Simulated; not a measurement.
# Sn wire along [100], 89 atoms a period, H-terminated: bands by functional, part 2 of 2

What gap, if any, does the Sn wire along [100], 89 atoms a period, H-terminated have, and how does it change with the functional?

DFT PBE, plane waves, PAW; relaxation of a wire's period; PAW set soft_1 (the session's first sound run).

So far, band gap on the path through both edges (eV): step 3 (the wire at its relaxed period) 0.414.

**4. Another level of theory, cutoff 500 eV, k-mesh 1×1×10**

This step: DFT r2SCAN, plane waves, PAW; bands of a perfect wire at the PBE geometry; PAW set soft_1.

The atoms stay at the PBE geometry and the functional changes. r2SCAN also reads the kinetic-energy density; it often gives larger moments and wider gaps than PBE, at a higher cost. Against the first PBE run of this kind, the cutoff is 500 eV against 420 and the mesh along the wire has 10 points against 13.

File input.yaml:

```yaml
crystal:
  lattice:
    - [32.096, 0.0, 0.0]
    - [0.0, 32.096, 0.0]
    - [0.0, 0.0, 6.6566797005]
  atoms:
    - { symbol: Sn, position: [0.190840165, 0.397969808, 0.993887429] }
    - { symbol: Sn, position: [0.190840165, 0.602030192, 0.006112571] }
    - { symbol: Sn, position: [0.293532737, 0.293532737, 0.004703229] }
    - { symbol: Sn, position: [0.293468721, 0.5, 0.0] }
    - { symbol: Sn, position: [0.293532737, 0.706467263, 0.995296771] }
    - { symbol: Sn, position: [0.397969808, 0.190840165, 0.993887429] }
    - { symbol: Sn, position: [0.396489982, 0.396489982, 0.999510304] }
    - { symbol: Sn, position: [0.396489982, 0.603510018, 0.000489696] }
    - { symbol: Sn, position: [0.397969808, 0.809159835, 0.006112571] }
    - { symbol: Sn, position: [0.5, 0.293468721, 0.0] }
    - { symbol: Sn, position: [0.5, 0.5, 0.0] }
    - { symbol: Sn, position: [0.5, 0.706531279, 0.0] }
    - { symbol: Sn, position: [0.602030192, 0.190840165, 0.006112571] }
    - { symbol: Sn, position: [0.603510018, 0.396489982, 0.000489696] }
    - { symbol: Sn, position: [0.603510018, 0.603510018, 0.999510304] }
    - { symbol: Sn, position: [0.602030192, 0.809159835, 0.993887429] }
    - { symbol: Sn, position: [0.706467263, 0.293532737, 0.995296771] }
    - { symbol: Sn, position: [0.706531279, 0.5, 0.0] }
    - { symbol: Sn, position: [0.706467263, 0.706467263, 0.004703229] }
    - { symbol: Sn, position: [0.809159835, 0.397969808, 0.006112571] }
    - { symbol: Sn, position: [0.809159835, 0.602030192, 0.993887429] }
    - { symbol: H, position: [0.102037167, 0.52706885, 0.135772172] }
    - { symbol: H, position: [0.211093976, 0.211093976, 0.106353077] }
    - { symbol: H, position: [0.47293115, 0.897962833, 0.135772172] }
    - { symbol: H, position: [0.52706885, 0.102037167, 0.135772172] }
    - { symbol: H, position: [0.788906024, 0.788906024, 0.106353077] }
    - { symbol: H, position: [0.897962833, 0.47293115, 0.135772172] }
    - { symbol: H, position: [0.158947978, 0.366877604, 0.143800139] }
    - { symbol: H, position: [0.366877604, 0.158947978, 0.143800139] }
    - { symbol: H, position: [0.633122396, 0.841052022, 0.143800139] }
[... 97 atom lines left out ...]
    - { symbol: H, position: [0.102037167, 0.47293115, 0.864227828] }
    - { symbol: H, position: [0.211093976, 0.788906024, 0.893646923] }
    - { symbol: H, position: [0.47293115, 0.102037167, 0.864227828] }
    - { symbol: H, position: [0.52706885, 0.897962833, 0.864227828] }
    - { symbol: H, position: [0.788906024, 0.211093976, 0.893646923] }
    - { symbol: H, position: [0.897962833, 0.52706885, 0.864227828] }
kpoints:
  mp_grid: { grid: [1, 1, 10] }
  band_path: { path: ["Γ", Z], npoints: 90 }
scf:
  occupations: { method: fermi_dirac, width: 0.05 }
hamiltonian:
  xc: r2scan
  pseudopotentials: { kind: paw, paw: { folder: soft_1 } }
```

Run with:

```
$ dft run input.yaml --threads 16 --pin off --max-ram 61440MiB --backend cuda --events-out ev --progress --plain --runs-dir out --max-vram 78GiB
```

Numbers of over 12 decimals in the logs are rounded to 6 here.

Log:

```text
[...]
Crystal: 133 atoms, lattice volume = 6857.400 Å³
Basis set: ecut = 500 eV, 174069 PW (Γ), exchange–correlation on 960×960×200 points (64 copies of the dense FFT grid, shifted against one another)
Bands: 778, of which v1, the nominal top of the filled ones, is band 645 counted from 1 (644 counted from 0)
Symmetry: 8 space group operations
[...]
k-points: 6 of 10
[...]
SCF iter   1: F=—  HF=-538132.013442 eV  |F-HF|=—  |Δ(HF+E_count)|=         —  Δρ=2.57e-2  dr2=4.78e1  dr2_τ=3.77e-1  ethr=3.10e-3  ⟨swp⟩=6.3  Hψ=17870  notcnv=0  defer=207
[...]
SCF iter   6: F=—  HF=-538126.264695 eV  |F-HF|=—  |Δ(HF+E_count)|=   7.14e-2  Δρ=4.11e-4  dr2=1.32e-2  dr2_τ=3.07e-4  ethr=1.38e-5  ⟨swp⟩=2.0  Hψ=5188  notcnv=0  defer=633
[...]
SCF iter  11: F=—  HF=-538126.297510 eV  |F-HF|=—  |Δ(HF+E_count)|=   5.53e-6  Δρ=1.64e-6  dr2=1.24e-6  dr2_τ=6.63e-9  ethr=2.68e-10  ⟨swp⟩=3.0  Hψ=8942  notcnv=0  defer=633
[...]
SCF iter  13: F=-538126.297510 eV  HF=-538126.297510 eV  |F-HF|=1.16e-8  |Δ(HF+E_count)|=   1.29e-7  Δρ=3.40e-7  dr2=3.25e-8  dr2_τ=1.73e-10  ethr=7.75e-12  ⟨swp⟩=15.5  Hψ=18743  notcnv=0
SCF 1 converged in 13 iterations: F = -538126.297510 eV  dr2 = 3.25e-8
[...]
the band table was solved once the SCF had ended and its energy, with any forces and stress, was formed, with the checks that follow a solve (17241 applications of the Hamiltonian). They found nothing against the state; the energy, forces and stress were not computed again (output.eigenvalues in the input reference)
[...]
SCF converged after 13 iterations
[...]
```

Run time: 3.9 min. Hardware: 1 × NVIDIA GB200 with 16 threads of Arm Neoverse V2, shared host; peak memory 9.6 GiB; 8.8 min of CPU time.

This step gave:

| Quantity | Value |
| --- | --- |
| energy at zero smearing | -538126.2974 eV |
| band gap on the path through both edges | 0.6663 eV |

Electronic bands along the path, in eV, zero at the Fermi level; v1 is the highest filled band, c1 the lowest empty one:

```tsv
point	v4	v3	v2	v1	c1	c2	c3	c4
Γ	-0.54	-0.54	-0.48	-0.35	0.32	1.12	1.12	1.17
Z	-1.18	-1.17	-1.15	-1.15	0.58	0.61	0.61	0.61
```

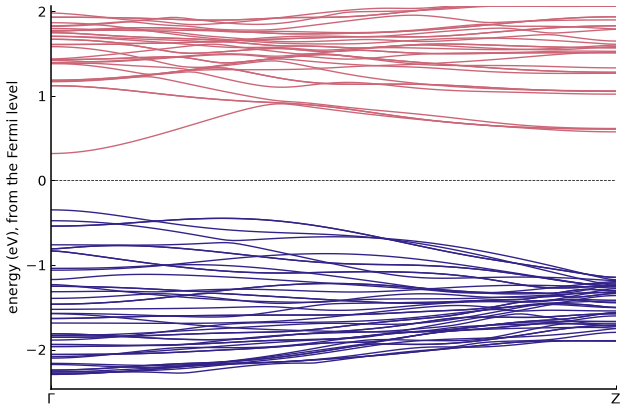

Electronic bands along the path; lines of filled and empty bands in two colours.

The gap is 0.666 eV, against 0.414 eV under PBE at the relaxed period.

**5. Results**

| Property | Result |
| --- | --- |
| cell length, PBE | 6.657 Å |
| gap, PBE | 0.414 eV |
| gap, r2SCAN | 0.666 eV |

What this shows: Under PBE the cell's length is 6.66 Å, and a gap of 0.41 eV makes it a semiconductor. At the relaxed period the wire is gapped under every functional, from 0.41 eV (PBE) to 0.67 eV (r2SCAN). Weak screening in one dimension makes quasiparticle gaps larger than the semilocal gaps, as a rule.

[Logs are printed without paths, hosts, clocks, repeated set-up lines and the standing remarks that a program may print on its own settings, such as how far it seeks lower states.]

[Hosts, paths, dates, database ids (printed as entryN), source tags and the programs' standing remarks are cut or masked in the printed files.]
